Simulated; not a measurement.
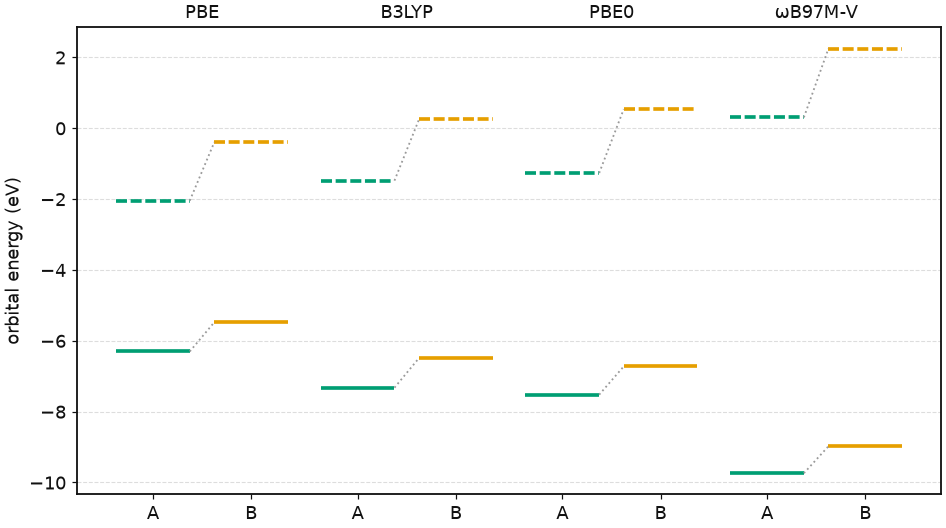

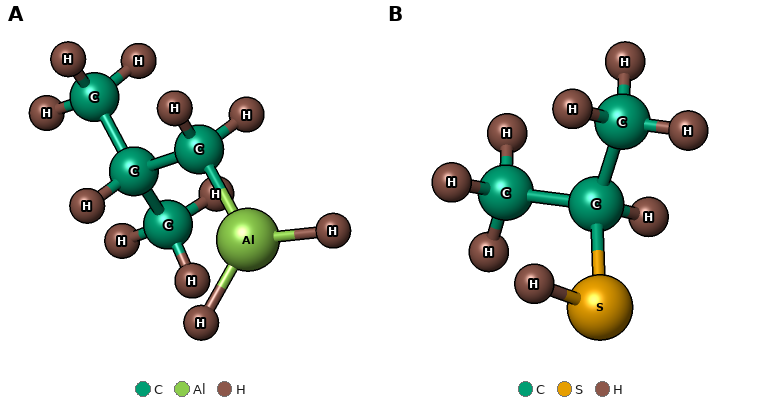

One change: A, C₄H₁₁Al (SMILES CC(C)[CH2][AlH2]), becomes B, C₃H₈S (SMILES CC(C)S). CH₄Al (bound through C) on C is replaced by SH. HOMO (solid) and LUMO (dashed) computed in def2-TZVPP at PBE0-D4/def2-TZVP geometries, both minima by their frequencies, gas phase. Empty levels above zero depend strongly on the basis.

### What does the change do to HOMO and LUMO?

PBE: the HOMO rises by 0.83 eV, the LUMO rises by 1.65 eV, and the separation goes from 4.26 to 5.08 eV. B3LYP: the HOMO rises by 0.84 eV, the LUMO rises by 1.73 eV, and the separation goes from 5.84 to 6.74 eV. PBE0: the HOMO rises by 0.80 eV, the LUMO rises by 1.80 eV, and the separation goes from 6.26 to 7.26 eV. ωB97M-V: the HOMO rises by 0.76 eV, the LUMO rises by 1.94 eV, and the separation goes from 10.04 to 11.22 eV.

### Do the functionals agree on the effect?

They agree on the direction for both levels; the HOMO shift lies between 0.76 and 0.84 eV and the LUMO shift between 1.65 and 1.94 eV, while the separations themselves differ by up to 6.1 eV between functionals.

Caveats: one conformer of each flexible molecule.
